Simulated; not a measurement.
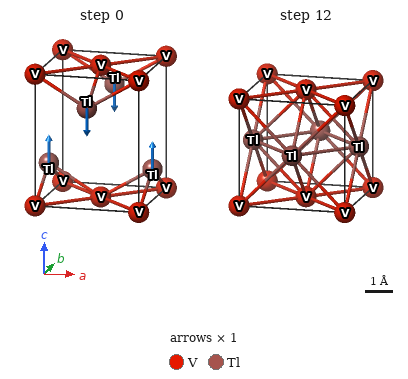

The structure of solid TlV (built on the litharge_129 type) (coarse preliminary run) before (left) and after (right) a relaxation, at one scale. The blue arrows give the displacements (the part carried along by the change of the cell is left out), at their true length.

The picture is a ball-and-stick view of the cell of the calculation, seen slightly off an axis.

Case: litharge type (P4/nmm, No. 129).

Level of theory: DFT PBE, scalar-relativistic, plane waves, PAW.

Input file:
```yaml
crystal:
  lattice:
    - [4.1063613523, 0.0, 0.0]
    - [0.0, 4.1063613523, 0.0]
    - [0.0, 0.0, 5.1887446435]
  atoms:
    - { symbol: V, position: [0.0, 0.0, 0.0] }
    - { symbol: V, position: [0.5, 0.5, 0.0] }
    - { symbol: Tl, position: [0.0, 0.5, 0.2351] }
    - { symbol: Tl, position: [0.5, 0.0, 0.7649] }
basis:
  ecutwfc: 420
kpoints:
  mp_grid: { grid: [4, 4, 4] }
hamiltonian:
  xc: pbe
scf:
  occupations: { method: gaussian, width: 0.1 }
  lower_state_search: "off"
output:
  forces: true
  stress: true
  eigenvalues: true
relax:
  adjacent_minimum: "off"
  f_tol: 0.04
  max_steps: 70
  cell: { stress_tol: 0.4 }
```

Run as
```bash
dft run input.yaml --threads 1 --pin off --max-ram 2560MiB --backend cpu --events-out ev --progress --plain --runs-dir out
```

> Summarise the run.

The energy falls by 1613 meV per atom in 11 accepted moves (12 points after the start). The largest force component goes from 7.3 to 0.00066 eV/Å. Pressure: 33.11 GPa at the start and −0.05 GPa at the end. The SCF was repeated once at an unchanged geometry on a basis and grid sized afresh for the cell, which shifted the energy by 0.6 meV per atom at most. The largest moves relative to the cell, 1.12 Å, are those of Tl3 and Tl4. Tl3 goes along +c. V stays in place. The volume changes by −15.5 %, with a = b 4.106 → 4.188 Å (+2.0 %), c 5.189 → 4.216 Å (−18.7 %). Near-neighbour distances that change, for instance: V1–Tl3 4.468 → 2.971 Å, Tl3–Tl4 3.999 → 2.961 Å, V1–Tl3 (another image) 2.388 → 2.971 Å, V1–V2 2.904 → 2.961 Å. New near contacts form: V1–Tl3 (4.47 → 2.97 Å), V1–Tl4 (4.47 → 2.97 Å), V2–Tl3 (4.47 → 2.97 Å), V2–Tl4 (4.47 → 2.97 Å). Bond angles that change, for instance: V1–Tl3–V1 118.6° → 89.6°, V1–Tl3–V2 74.9° → 59.8°. The space group (tolerance 0.01 Å) goes from P4/nmm (No. 129) to P4/mmm (No. 123).

Limits of the set-up: the k-point mesh may be coarse for a cell with partly filled bands.

The PBE cell relaxation behind this (4 atoms in its input) needed 23 s of wall time on one thread of Intel Xeon 6975P-C (Granite Rapids), with a peak memory of 0.41 GiB. The host was shared with other jobs. The program was a development build.
